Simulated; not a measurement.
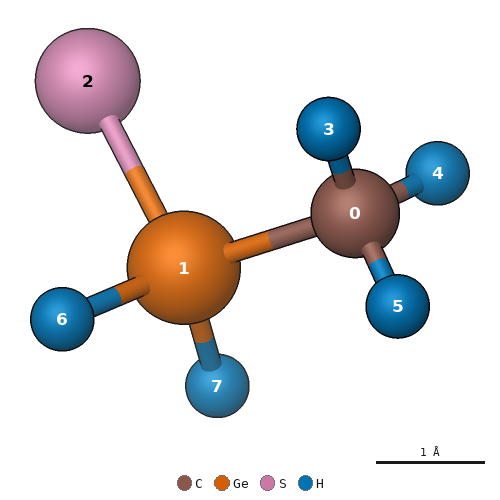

The picture shows the input geometry. Atoms are numbered from 0, in the order of the input.

Input file:

```yaml
crystal:
  periodic: [false, false, false]
  atoms:
    - {symbol: C, position_ang: [-0.580886, 0.822180, -0.367831]}
    - {symbol: Ge, position_ang: [0.410906, -0.762637, 0.179679]}
    - {symbol: S, position_ang: [1.700910, -0.354394, 1.934907]}
    - {symbol: H, position_ang: [0.113166, 1.632387, -0.591275]}
    - {symbol: H, position_ang: [-1.248174, 1.140178, 0.433640]}
    - {symbol: H, position_ang: [-1.175911, 0.603454, -1.256487]}
    - {symbol: H, position_ang: [1.409003, -1.209957, -0.907428]}
    - {symbol: H, position_ang: [-0.536915, -1.928311, 0.519096]}
basis:
  gaussian: {orbitals: def2-SVP}
magnetization: {spin_polarized: false, initial_magnetization: 1}
hamiltonian: {xc: {name: BLYP}, dispersion: d3bjatm}
md: {timestep: 1 fs, n_steps: 30, ensemble: nvt_langevin, temperature: 700, initial_velocities: maxwell_boltzmann, friction: 0.01, seed: 487}
```

Command:

```sh
dft run in.yaml --threads 4 --pin off --events-out ev --progress --plain --max-ram 10444MiB
```

Result (its end):

```
mean field -68460.58680306 eV, -2515.8801607601 hartree, gradient 2.6e-6 eV, S^2 0.750000; 5 other end points of the search recorded, 0 dependent functions left out
the calculation of the forces begins
reference -68460.58711252 eV, -2515.8801721326 hartree; 30, 29 occupied and 59, 60 virtual orbitals, 1004 factors
md step    30: t =    30.00 fs  T =   396.6 K  F+E_penalty+E_count = -68460.93723328 eV  E_kin = 0.410105 eV  (139 SCF iters, 3 dispersion substeps)
Total energy: -68460.93754275 eV, -2515.8930502057 hartree
Atom 0 at    -0.547761     0.830195    -0.296202 Å, force     0.068206     1.091369     0.835721 eV/Å
Atom 1 at     0.468072    -0.867242     0.104702 Å, force     0.044058     0.536173     0.692004 eV/Å
Atom 2 at     1.709032    -0.137749     1.899783 Å, force    -0.217453    -0.197280    -0.325648 eV/Å
Atom 3 at     0.180808     1.631913    -0.672775 Å, force    -0.605045    -0.798457     0.605197 eV/Å
Atom 4 at    -1.060023     1.183712     0.685810 Å, force     0.815094    -0.377459    -1.226620 eV/Å
Atom 5 at    -1.344086     0.767420    -1.055791 Å, force    -0.098738    -0.404740    -0.166083 eV/Å
Atom 6 at     1.444729    -1.321124    -0.988578 Å, force     0.149473     0.012080    -0.376830 eV/Å
Atom 7 at    -0.387263    -2.102008     0.521536 Å, force    -0.155596     0.138314    -0.037741 eV/Å
Dipole moment:    -0.274846     0.036017    -0.316348 e Å
```

Self-consistency was reached.

Run time: a run of the calculation behind this (8 atoms in its input) took 27 s of wall time on 4 threads of AMD EPYC 9R45. The host was shared, and the program was a development build.
